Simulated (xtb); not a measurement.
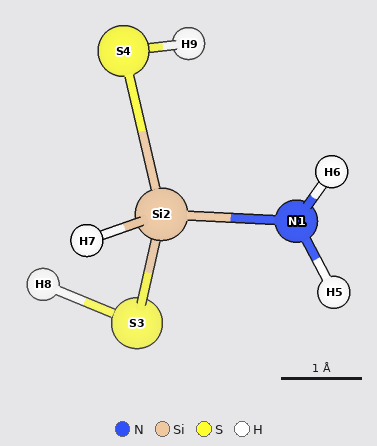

*The starting structure (ball-and-stick view, seen at a tilt; atoms are numbered from 1 in the order of the input).*

# Geometry relaxation of SiNH5S2 (part 1 of 3)

- system: SiNH5S2, SMILES N[SiH](S)S
- method: GFN2-xTB, ALPB solvent ch2cl2 (xtb 6.7.1 later snapshot)

The geometry was optimised with GFN2-xTB.

The input (start.xyz)
```
9
start
N     -0.320578     0.907529    -1.137728
Si     0.506917     0.002910     0.053004
S     -0.048723    -2.026964    -0.404855
S     -0.197072     0.668328     1.974498
H     -0.354728     0.573763    -2.086821
H     -0.316524     1.913607    -1.103154
H      1.953952     0.079935     0.170281
H      0.254332    -2.532417     0.780187
H     -1.477585     0.413309     1.754580
```

File detailed.inp
```
$gbsa
   gbsagrid=normal
$end
```

Hardware: 1 thread of Arm Neoverse V1, 24 GiB of memory available, shared host.

Command:
```bash
xtb start.xyz --chrg 0 --alpb ch2cl2 -I detailed.inp -o > start.out
```

Output
```
* xtb version 6.7.1
   ID    Z sym.   atoms
    1    7 N      1
    2   14 Si     2
    3   16 S      3, 4
    4    1 H      5-9

           -------------------------------------------------
          |                Calculation Setup                |
           -------------------------------------------------

          program call               : xtb start.xyz --chrg 0 --alpb ch2cl2 -I detailed.inp -o
          coordinate file            : start.xyz
          omp threads                :                     1

           -------------------------------------------------
          |                 G F N 2 - x T B                 |
           -------------------------------------------------

      * Hamiltonian:
        H0-scaling (s, p, d)           1.850000    2.230000    2.230000
        zeta-weighting                 0.500000
      * Dispersion:
        s8                             2.700000
        a1                             0.520000
        a2                             5.000000
        s9                             5.000000
      * Repulsion:
        kExp                           1.500000    1.000000
        rExp                           1.000000
      * Coulomb:
        alpha                          2.000000
        third order                    shell-resolved
        anisotropic                    true
        a3                             3.000000
        a5                             4.000000
        cn-shift                       1.200000
        cn-exp                         4.000000
        max-rad                        5.000000

      * Solvation model:               ALPB
        Solvent                        ch2cl2
        Parameter file                 internal GFN2-xTB/ALPB
        Dielectric constant                8.9300E+00
        Reference state                gsolv [1 M gas/solution]
        Free energy shift                  4.1487E-03 Eh       2.6033E+00 kcal/mol
        Temperature                        2.9815E+02 K
        Density                            1.3300E+00 kg/L
        Solvent mass                       8.4930E+01 g/mol
        Interaction kernel             P16
        Born radius scaling (c1)           1.5691E+00
        Born radii integrator          GBOBC
        Born offset                        0.0000E+00 a0       0.0000E+00 AA
        H-bond correction              false
        Ion screening                  false
        Surface tension                    1.0000E-05 Eh       1.5569E+01 dyn/cm
        Grid points                               230 per atom

          ...................................................
          :                      SETUP                      :
          :.................................................:
          :  # basis functions                  39          :
          :  # atomic orbitals                  36          :
          :  # shells                           16          :
          :  # electrons                        26          :
          :  max. iterations                   250          :
          :  Hamiltonian                  GFN2-xTB          :
          :  restarted?                      false          :
          :  GBSA solvation                   true          :
          :  PC potential                    false          :
          :  electronic temp.          300.0000000     K    :
          :  accuracy                    1.0000000          :
          :  -> integral cutoff          0.2500000E+02      :
          :  -> integral neglect         0.1000000E-07      :
          :  -> SCF convergence          0.1000000E-05 Eh   :
          :  -> wf. convergence          0.1000000E-03 e    :
          :  Broyden damping             0.4000000          :
          :  net charge                          0          :
          :  unpaired electrons                  0          :
          ...................................................

 iter      E             dE          RMSdq      gap      omega  full diag
   1    -13.7788640 -0.137789E+02  0.957E+00    4.64       0.0  T
   2    -13.8508748 -0.720107E-01  0.401E+00    4.89       1.0  T
   3    -13.8369873  0.138874E-01  0.340E+00    5.20       1.0  T
   4    -13.8686866 -0.316992E-01  0.116E+00    4.80       1.0  T
   5    -13.8685389  0.147728E-03  0.659E-01    4.85       1.0  T
   6    -13.8689479 -0.409034E-03  0.184E-01    4.82       1.0  T
   7    -13.8689399  0.794829E-05  0.879E-02    4.84       1.0  T
   8    -13.8689504 -0.104066E-04  0.402E-02    4.82       1.0  T
   9    -13.8689576 -0.720933E-05  0.136E-02    4.83       2.4  T
  10    -13.8689584 -0.792694E-06  0.759E-03    4.83       4.4  T
  11    -13.8689584 -0.747078E-07  0.262E-03    4.83      12.7  T
  12    -13.8689584 -0.256541E-08  0.126E-03    4.83      26.5  T
  13    -13.8689584 -0.889430E-08  0.260E-04    4.83     128.0  T
  14    -13.8689584  0.168132E-10  0.161E-04    4.83     206.7  T

   *** convergence criteria satisfied after 14 iterations ***

         #    Occupation            Energy/Eh            Energy/eV
      -------------------------------------------------------------
         1        2.0000           -0.7698919             -20.9498
       ...           ...                  ...                  ...
         7        2.0000           -0.4917940             -13.3824
         8        2.0000           -0.4823274             -13.1248
         9        2.0000           -0.4456095             -12.1257
        10        2.0000           -0.4243617             -11.5475
        11        2.0000           -0.4149157             -11.2904
        12        2.0000           -0.3872070             -10.5364
        13        2.0000           -0.3844084             -10.4603 (HOMO)
        14                         -0.2070365              -5.6337 (LUMO)
        15                         -0.1849375              -5.0324
        16                         -0.1805077              -4.9119
        17                         -0.1563774              -4.2552
        18                         -0.1389252              -3.7803
       ...                                ...                  ...
        36                          0.7399245              20.1344
      -------------------------------------------------------------
                  HL-Gap            0.1773719 Eh            4.8265 eV
             Fermi-level           -0.2957225 Eh           -8.0470 eV

 SCC (total)                   0 d,  0 h,  0 min,  0.007 sec
 SCC setup                      ...        0 min,  0.000 sec (  2.961%)
 Dispersion                     ...        0 min,  0.000 sec (  0.456%)
 classical contributions        ...        0 min,  0.000 sec (  0.110%)
 integral evaluation            ...        0 min,  0.001 sec ( 12.923%)
 iterations                     ...        0 min,  0.004 sec ( 60.364%)
 molecular gradient             ...        0 min,  0.002 sec ( 21.870%)
 printout                       ...        0 min,  0.000 sec (  1.111%)

         :::::::::::::::::::::::::::::::::::::::::::::::::::::
         ::                     SUMMARY                     ::
         :::::::::::::::::::::::::::::::::::::::::::::::::::::
         :: total energy             -13.766624980284 Eh    ::
         :: w/o Gsasa/hb/shift       -13.758756795653 Eh    ::
         :: gradient norm              0.006859895082 Eh/a0 ::
         :: HOMO-LUMO gap              4.826535848295 eV    ::
         ::.................................................::
         :: SCC energy               -13.868949943934 Eh    ::
         :: -> isotropic ES            0.042059755867 Eh    ::
         :: -> anisotropic ES          0.000972075560 Eh    ::
         :: -> anisotropic XC          0.000638458771 Eh    ::
         :: -> dispersion             -0.006478505684 Eh    ::
         :: -> Gsolv                  -0.011193069474 Eh    ::
         ::    -> Gelec               -0.003324884844 Eh    ::
         ::    -> Gsasa               -0.012016881991 Eh    ::
         ::    -> Ghb                  0.000000000000 Eh    ::
         ::    -> Gshift               0.004148697361 Eh    ::
         :: repulsion energy           0.102324963650 Eh    ::
         :: add. restraining           0.000000000000 Eh    ::
         :: total charge              -0.000000000000 e     ::
         :::::::::::::::::::::::::::::::::::::::::::::::::::::

      -----------------------------------------------------------
     |                   =====================                   |
     |                        A N C O P T                        |
     |                   =====================                   |
     |               Approximate Normal Coordinate               |
     |                Rational Function Optimizer                |
      -----------------------------------------------------------

          ...................................................
          :                      SETUP                      :
          :.................................................:
          :   optimization level            normal          :
          :   max. optcycles                   200          :
          :   ANC micro-cycles                  20          :
          :   degrees of freedom                21          :
          :.................................................:
          :   RF solver                   davidson          :
          :   write xtbopt.log                true          :
          :   linear?                        false          :
          :   energy convergence         0.5000000E-05 Eh   :
          :   grad. convergence          0.1000000E-02 Eh/α :
          :   maximum RF displ.          1.0000000          :
          :   Hlow (freq-cutoff)         0.1000000E-01      :
          :   Hmax (freq-cutoff)         5.0000000          :
          :   S6 in model hess.         20.0000000          :
          ...................................................

generating ANC from exact Hessian ...
Using Lindh-Hessian (1995)
 Shifting diagonal of input Hessian by    9.3214978778909437E-003
 Lowest  eigenvalues of input Hessian
    0.000000    0.000000    0.000000    0.000000    0.000000    0.000000
    0.010000    0.010852    0.011333    0.013451    0.014783    0.015029
    0.015995    0.018265    0.025744    0.034239    0.099629    0.127616
 Highest eigenvalues
    0.468378    0.697134    0.857552    0.859404    1.405985    1.621627

........................................................................
.............................. CYCLE    1 ..............................
........................................................................

 iter      E             dE          RMSdq      gap      omega  full diag
   1    -13.8689584 -0.138690E+02  0.500E-05    4.83       0.0  T
   2    -13.8689584 -0.115463E-11  0.416E-05    4.83     801.4  T
   3    -13.8689584 -0.121858E-11  0.310E-05    4.83    1076.8  T
     SCC iter.                  ...        0 min,  0.001 sec
     gradient                   ...        0 min,  0.002 sec
 * total energy  :   -13.7666250 Eh     change       -0.7621637E-10 Eh
   gradient norm :     0.0068596 Eh/α   predicted     0.0000000E+00 (-100.00%)
   displ. norm   :     0.0594014 α      lambda       -0.2079829E-03
   maximum displ.:     0.0281348 α      in ANC's #8, #13, #5, ...

........................................................................
.............................. CYCLE    2 ..............................
........................................................................

 iter      E             dE          RMSdq      gap      omega  full diag
   1    -13.8674210 -0.138674E+02  0.153E-01    4.80       0.0  T
   2    -13.8674268 -0.580269E-05  0.916E-02    4.80       1.0  T
   3    -13.8674221  0.470112E-05  0.441E-02    4.79       1.0  T
   4    -13.8674282 -0.604428E-05  0.208E-02    4.80       1.6  T
   5    -13.8674284 -0.204730E-06  0.138E-02    4.79       2.4  T
   6    -13.8674286 -0.200501E-06  0.509E-03    4.80       6.5  T
   7    -13.8674286 -0.853944E-08  0.190E-03    4.80      17.5  T
   8    -13.8674286 -0.113372E-08  0.493E-04    4.80      67.6  T
   9    -13.8674286 -0.135250E-09  0.198E-04    4.80     168.7  T
     SCC iter.                  ...        0 min,  0.003 sec
     gradient                   ...        0 min,  0.002 sec
 * total energy  :   -13.7667107 Eh     change       -0.8573626E-04 Eh
   gradient norm :     0.0023295 Eh/α   predicted    -0.1043590E-03 (  21.72%)
   displ. norm   :     0.0350483 α      lambda       -0.3551662E-04
   maximum displ.:     0.0203929 α      in ANC's #8, #6, #10, ...

........................................................................
.............................. CYCLE    3 ..............................
........................................................................

 iter      E             dE          RMSdq      gap      omega  full diag
   1    -13.8675178 -0.138675E+02  0.775E-02    4.80       0.0  T
   2    -13.8675183 -0.442623E-06  0.489E-02    4.80       1.0  T
   3    -13.8675177  0.536588E-06  0.164E-02    4.80       2.0  T
   4    -13.8675183 -0.569295E-06  0.785E-03    4.80       4.2  T
   5    -13.8675185 -0.149755E-06  0.398E-03    4.80       8.4  T
   6    -13.8675185 -0.118310E-07  0.214E-03    4.80      15.6  T
   7    -13.8675185 -0.119830E-08  0.796E-04    4.80      41.9  T
   8    -13.8675185 -0.817337E-10  0.229E-04    4.80     145.4  T
     SCC iter.                  ...        0 min,  0.003 sec
     gradient                   ...        0 min,  0.002 sec
 * total energy  :   -13.7667277 Eh     change       -0.1699134E-04 Eh
   gradient norm :     0.0009929 Eh/α   predicted    -0.1778087E-04 (   4.65%)
   displ. norm   :     0.0420337 α      lambda       -0.1451656E-04
   maximum displ.:     0.0246555 α      in ANC's #7, #4, #1, ...

........................................................................
.............................. CYCLE    4 ..............................
........................................................................

 iter      E             dE          RMSdq      gap      omega  full diag
   1    -13.8678468 -0.138678E+02  0.673E-02    4.81       0.0  T
   2    -13.8678471 -0.322568E-06  0.455E-02    4.81       1.0  T
   3    -13.8678471  0.623864E-07  0.106E-02    4.81       3.1  T
   4    -13.8678471 -0.408417E-07  0.787E-03    4.81       4.2  T
   5    -13.8678473 -0.193726E-06  0.272E-03    4.81      12.3  T
   6    -13.8678473 -0.158372E-08  0.138E-03    4.81      24.1  T
   7    -13.8678473 -0.354659E-09  0.717E-04    4.81      46.5  T
   8    -13.8678473 -0.160860E-09  0.145E-04    4.81     229.4  T
     SCC iter.                  ...        0 min,  0.002 sec
     gradient                   ...        0 min,  0.002 sec
 * total energy  :   -13.7667294 Eh     change       -0.1666505E-05 Eh
   gradient norm :     0.0013393 Eh/α   predicted    -0.7264717E-05 ( 335.93%)
   displ. norm   :     0.0194555 α      lambda       -0.8496614E-05
   maximum displ.:     0.0130680 α      in ANC's #6, #8, #7, ...

........................................................................
.............................. CYCLE    5 ..............................
........................................................................

 iter      E             dE          RMSdq      gap      omega  full diag
   1    -13.8676620 -0.138677E+02  0.297E-02    4.81       0.0  T
   2    -13.8676622 -0.152886E-06  0.200E-02    4.80       1.7  T
   3    -13.8676622 -0.232170E-07  0.765E-03    4.80       4.4  T
   4    -13.8676621  0.588574E-07  0.484E-03    4.80       6.9  T
   5    -13.8676622 -0.852614E-07  0.171E-03    4.80      19.5  T
   6    -13.8676622 -0.885706E-09  0.961E-04    4.80      34.7  T
   7    -13.8676622 -0.150976E-09  0.392E-04    4.80      85.0  T
     SCC iter.                  ...        0 min,  0.002 sec
     gradient                   ...        0 min,  0.002 sec
 * total energy  :   -13.7667356 Eh     change       -0.6271169E-05 Eh
   gradient norm :     0.0004326 Eh/α   predicted    -0.4247639E-05 ( -32.27%)
   displ. norm   :     0.0175798 α      lambda       -0.2552113E-05
   maximum displ.:     0.0101439 α      in ANC's #1, #7, #8, ...

........................................................................
.............................. CYCLE    6 ..............................
........................................................................
```

Timing: the xtb run behind this (9 atoms in its input) needed 0.06 s of wall time on one thread of Arm Neoverse V1. The machine was shared, so the time is rough.
